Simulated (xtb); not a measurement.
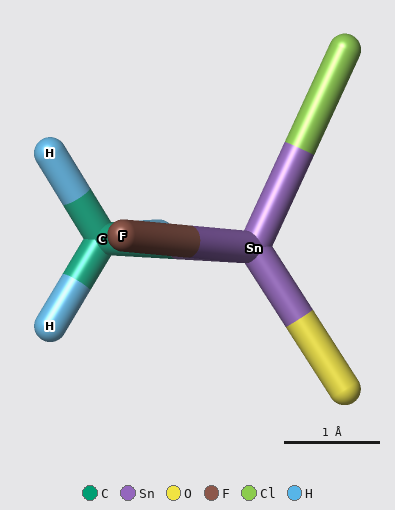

*The structure as given in the input (stick view, seen at a tilt). Sticks mark near contacts.*

**Molecular dynamics of CH₃ClFOSn (part 1 of 2)**

- system: CH₃ClFOSn, multiplicity 2, SMILES [CH3][Sn]([O])([F])[Cl]
- method: GFN-FF (xtb 6.7.1)

The geometry was optimised with GFN2-xTB.

**Output**
```
* xtb version 6.7.1
   ID    Z sym.   atoms
    1    6 C      1
    2   50 Sn     2
    3    8 O      3
    4    9 F      4
    5   17 Cl     5
    6    1 H      6-8

           -------------------------------------------------
          |                Calculation Setup                |
           -------------------------------------------------

          program call               : xtb in.coord --uhf 1 --omd --gfnff --cycles 500 --input xcontrol
          coordinate file            : in.coord
          omp threads                :                     1

          ==================== Thresholds ====================
          CN  :   150.00000
          rep :   500.00000
          disp:  2500.00000
          HB1 :   250.00000
          HB2 :   450.00000

          Pauling EN used:
          Z : 1  EN :  2.20
          Z : 6  EN :  2.55
          Z : 8  EN :  3.44
          Z : 9  EN :  3.98
          Z :17  EN :  3.16
          Z :50  EN :  1.96
          electric field strengths (au): 0.000

           -------------------------------------------------
          |           Force Field Initialization            |
           -------------------------------------------------

          distances ...
          ----------------------------------------
          generating topology and atomic info file ...
          pair mat ...
          computing topology distances matrix with Floyd-Warshall algo ...
          making topology EEQ charges ...
          #fragments for EEQ constrain: 1
          ----------------------------------------
          generating topology and atomic info file ...
          pair mat ...
          computing topology distances matrix with Floyd-Warshall algo ...
          making topology EEQ charges ...
          #fragments for EEQ constrain: 1
          rings ...
          # BATM   18
          # H in HB   3

  atom   neighbors  erfCN metchar sp-hybrid imet pi  qest     coordinates
    1  C       4    3.44   0.00         3    0    0  -0.095   -1.219563    1.640237    1.094289
    2  Sn      4    3.43   0.04         3    0    0   0.483    0.807093   -1.521154   -1.238997
    3  O       1    0.98   0.00         2    0    0  -0.358   -1.212560   -2.866401   -3.541492
    4  F       1    0.97   0.00         0    0    0  -0.263    1.512926   -3.565573    1.809233
    5  Cl      1    0.97   0.00         0    0    0  -0.054    4.597122    0.318993   -2.256399
    6  H       1    0.97   0.00         0    0    0   0.095   -1.619129    3.085293   -0.288771
    7  H       1    0.97   0.00         0    0    0   0.095   -2.858430    0.660251    1.813670
    8  H       1    0.97   0.00         0    0    0   0.095    0.166776    2.140260    2.503020

          #atoms :   8
          #bonds :   7
          #angl  :   12
          #tors  :   9
          #nmol  :   1
          #optfrag :   1
           -------------------------------------------------
          |                   G F N - F F                   |
          |          A general generic force-field          |
          |                  Version 1.0.3                  |
           -------------------------------------------------
          Number of HB bonds (bound hydrogen)     9
          Number of HB bonds (unbound hydrogen)   0
          Number of XB bonds                      0

 E+G (total)                   0 d,  0 h,  0 min,  0.000 sec
 distance/D3 list               ...        0 min,  0.000 sec (  1.177%)
 non bonded repulsion           ...        0 min,  0.000 sec (  6.637%)
 dCN                            ...        0 min,  0.000 sec (  3.764%)
 EEQ energy and q               ...        0 min,  0.000 sec ( 18.605%)
 D3                             ...        0 min,  0.000 sec ( 10.658%)
 EEQ gradient                   ...        0 min,  0.000 sec (  3.121%)
 bonds                          ...        0 min,  0.000 sec (  9.401%)
 bend and torsion               ...        0 min,  0.000 sec ( 13.256%)
 bonded ATM                     ...        0 min,  0.000 sec (  3.424%)
 HB/XB (incl list setup)        ...        0 min,  0.000 sec ( 19.892%)

         :::::::::::::::::::::::::::::::::::::::::::::::::::::
         ::                     SUMMARY                     ::
         :::::::::::::::::::::::::::::::::::::::::::::::::::::
         :: total energy              -0.762450084004 Eh    ::
         :: gradient norm              0.108512938615 Eh/a0 ::
         ::.................................................::
         :: bond energy               -0.707866313405 Eh    ::
         :: angle energy               0.005309396545 Eh    ::
         :: torsion energy             0.000038610075 Eh    ::
         :: repulsion energy           0.060948438924 Eh    ::
         :: electrostat energy        -0.117133724715 Eh    ::
         :: dispersion energy         -0.003737354925 Eh    ::
         :: HB energy                  0.000000000000 Eh    ::
         :: XB energy                  0.000000000000 Eh    ::
         :: bonded atm energy         -0.000009136503 Eh    ::
         :: external energy            0.000000000000 Eh    ::
         :: add. restraining           0.000000000000 Eh    ::
         :: total charge              -0.000000000000 e     ::
         :::::::::::::::::::::::::::::::::::::::::::::::::::::

      -----------------------------------------------------------
     |                   =====================                   |
     |                        A N C O P T                        |
     |                   =====================                   |
     |               Approximate Normal Coordinate               |
     |                Rational Function Optimizer                |
      -----------------------------------------------------------

          ...................................................
          :                      SETUP                      :
          :.................................................:
          :   optimization level             loose          :
          :   max. optcycles                   500          :
          :   ANC micro-cycles                  20          :
          :   degrees of freedom                18          :
          :.................................................:
          :   RF solver                   davidson          :
          :   write xtbopt.log                true          :
          :   linear?                        false          :
          :   energy convergence         0.5000000E-04 Eh   :
          :   grad. convergence          0.4000000E-02 Eh/α :
          :   maximum RF displ.          1.0000000          :
          :   Hlow (freq-cutoff)         0.1000000E-01      :
          :   Hmax (freq-cutoff)         5.0000000          :
          :   S6 in model hess.         20.0000000          :
          ...................................................

generating ANC from exact Hessian ...
Using GFN-FF Lindh-Hessian
 Shifting diagonal of input Hessian by    9.8874880975520826E-003
 Lowest  eigenvalues of input Hessian
    0.000000    0.000000    0.000000    0.000000    0.000000    0.000000
    0.010000    0.010623    0.012122    0.015388    0.018243    0.021512
    0.023094    0.043900    0.071556    0.128127    0.225672    0.315501
 Highest eigenvalues
    0.316276    0.454971    0.626262    1.067333    1.458780    1.464199

........................................................................
.............................. CYCLE    1 ..............................
........................................................................
     iter. time                 ...        0 min,  0.000 sec
 * total energy  :    -0.7624501 Eh     change        0.0000000E+00 Eh
   gradient norm :     0.1085129 Eh/α   predicted     0.0000000E+00 (   0.00%)
   displ. norm   :     0.3739648 α      lambda       -0.2678870E-01
   maximum displ.:     0.1882061 α      in ANC's #11, #9, #10, ...

........................................................................
.............................. CYCLE    2 ..............................
........................................................................
     iter. time                 ...        0 min,  0.000 sec
 * total energy  :    -0.7773495 Eh     change       -0.1489945E-01 Eh
   gradient norm :     0.0353922 Eh/α   predicted    -0.1526755E-01 (   2.47%)
   displ. norm   :     0.3095517 α      lambda       -0.4600839E-02
   maximum displ.:     0.1768849 α      in ANC's #3, #5, #4, ...

........................................................................
.............................. CYCLE    3 ..............................
........................................................................
     iter. time                 ...        0 min,  0.000 sec
 * total energy  :    -0.7800857 Eh     change       -0.2736197E-02 Eh
   gradient norm :     0.0121516 Eh/α   predicted    -0.2520851E-02 (  -7.87%)
   displ. norm   :     0.1511119 α      lambda       -0.6004366E-03
   maximum displ.:     0.1160401 α      in ANC's #2, #4, #3, ...

........................................................................
.............................. CYCLE    4 ..............................
........................................................................
     iter. time                 ...        0 min,  0.000 sec
 * total energy  :    -0.7804608 Eh     change       -0.3750341E-03 Eh
   gradient norm :     0.0059717 Eh/α   predicted    -0.3070739E-03 ( -18.12%)
   displ. norm   :     0.0805673 α      lambda       -0.1240497E-03
   maximum displ.:     0.0678196 α      in ANC's #2, #5, #4, ...

........................................................................
.............................. CYCLE    5 ..............................
........................................................................
     iter. time                 ...        0 min,  0.000 sec
 * total energy  :    -0.7805406 Eh     change       -0.7982235E-04 Eh
   gradient norm :     0.0031365 Eh/α   predicted    -0.6242753E-04 ( -21.79%)
   displ. norm   :     0.0515471 α      lambda       -0.3641102E-04
   maximum displ.:     0.0324269 α      in ANC's #2, #5, #3, ...

........................................................................
.............................. CYCLE    6 ..............................
........................................................................
     iter. time                 ...        0 min,  0.000 sec
 * total energy  :    -0.7805640 Eh     change       -0.2346307E-04 Eh
   gradient norm :     0.0021966 Eh/α   predicted    -0.1825184E-04 ( -22.21%)
   displ. norm   :     0.0275429 α      lambda       -0.1146225E-04
   maximum displ.:     0.0136942 α      in ANC's #3, #4, #2, ...

   *** GEOMETRY OPTIMIZATION CONVERGED AFTER 6 ITERATIONS ***

------------------------------------------------------------------------
 total energy gain   :        -0.0181140 Eh      -11.3667 kcal/mol
 total RMSD          :         0.2405397 a0        0.1273 Å
 total power (kW/mol):        -7.9263672 (step)********** (real)
------------------------------------------------------------------------

 ANCopt (total)                0 d,  0 h,  0 min,  0.001 sec
 optimizer setup                ...        0 min,  0.000 sec (  4.246%)
 model hessian                  ...        0 min,  0.000 sec (  9.159%)
 ANC generation                 ...        0 min,  0.000 sec ( 11.075%)
 coordinate transformation      ...        0 min,  0.000 sec (  1.826%)
 single point calculation       ...        0 min,  0.000 sec ( 24.542%)
 optimization log               ...        0 min,  0.000 sec ( 14.684%)
 hessian update                 ...        0 min,  0.000 sec (  1.283%)
 rational function              ...        0 min,  0.000 sec ( 20.265%)

================
 final structure:
================
$coord angs
       -0.59720493783586        0.74468431324482        0.53696227477659      C
        0.47031249242258       -0.75266079263799       -0.55085314230599      Sn
       -0.63847448286576       -1.41030867126138       -1.90662679047283      O
        0.68902155723570       -1.77535493196604        1.03710858513437      F
        2.52080496698109        0.12383451524676       -1.36293727353253      Cl
       -0.87571028719920        1.56592161483334       -0.11590249978125      H
       -1.49613300385199        0.31362861549166        0.96398817542121      H
        0.01958469511343        1.13305533704882        1.34246067076043      H
$eht charge=0 unpaired=1
$end

 Bond Distances (Angstroems)
 ---------------------------
C1-Sn2=2.1366        C1-H6=1.0855         C1-H7=1.0845         C1-H8=1.0863         Sn2-C1=2.1366        Sn2-O3=1.8708
Sn2-F4=1.9014        Sn2-Cl5=2.3732       O3-Sn2=1.8708        F4-Sn2=1.9014        Cl5-Sn2=2.3732       H6-C1=1.0855
H7-C1=1.0845         H8-C1=1.0863
 C  H  Rav=1.0854 sigma=0.0007  Rmin=1.0845  Rmax=1.0863     3
 Sn C  Rav=2.1366 sigma=0.0000  Rmin=2.1366  Rmax=2.1366     1
 Sn O  Rav=1.8708 sigma=0.0000  Rmin=1.8708  Rmax=1.8708     1
 Sn F  Rav=1.9014 sigma=0.0000  Rmin=1.9014  Rmax=1.9014     1
 Sn Cl Rav=2.3732 sigma=0.0000  Rmin=2.3732  Rmax=2.3732     1

 selected bond angles (degree)
 --------------------
H6-C1-Sn2=110.62               H7-C1-Sn2=109.64               H7-C1-H6=108.96                H8-C1-Sn2=110.14
H8-C1-H6=108.73                H8-C1-H7=108.71                O3-Sn2-C1=108.61               F4-Sn2-C1= 90.53
F4-Sn2-O3=118.97               Cl5-Sn2-C1=110.31              Cl5-Sn2-O3=113.20              Cl5-Sn2-F4=112.65

 selected dihedral angles (degree)
 ---------------------------------
O3-Sn2-C1-H6=299.32           O3-Sn2-C1-H7= 59.51           O3-Sn2-C1-H8=179.09           F4-Sn2-C1-H6=178.38
F4-Sn2-C1-H7=298.57           F4-Sn2-C1-H8= 58.15           Cl5-Sn2-C1-H6= 63.93          Cl5-Sn2-C1-H7=184.11
Cl5-Sn2-C1-H8=303.69
           -------------------------------------------------
          |                Final Singlepoint                |
           -------------------------------------------------
         :::::::::::::::::::::::::::::::::::::::::::::::::::::
         ::                     SUMMARY                     ::
         :::::::::::::::::::::::::::::::::::::::::::::::::::::
         :: total energy              -0.780564046854 Eh    ::
         :: gradient norm              0.002197082526 Eh/a0 ::
         ::.................................................::
         :: bond energy               -0.715897663049 Eh    ::
         :: angle energy               0.000884542639 Eh    ::
         :: torsion energy             0.000007043069 Eh    ::
         :: repulsion energy           0.053166762342 Eh    ::
         :: electrostat energy        -0.115027789094 Eh    ::
         :: dispersion energy         -0.003698352496 Eh    ::
         :: HB energy                  0.000000000000 Eh    ::
         :: XB energy                  0.000000000000 Eh    ::
         :: bonded atm energy          0.000001409735 Eh    ::
         :: external energy            0.000000000000 Eh    ::
         :: add. restraining           0.000000000000 Eh    ::
         :: total charge               0.000000000000 e     ::
         :::::::::::::::::::::::::::::::::::::::::::::::::::::

           -------------------------------------------------
          |                Property Printout                |
           -------------------------------------------------
```

Run time: the xtb run behind this (8 atoms in its input) needed 0.02 s on one thread of Arm Neoverse V1. Command: `xtb in.coord --uhf 1 --omd --gfnff --cycles 500 --input xcontrol > out.txt`. The host was shared, so the time is rough.
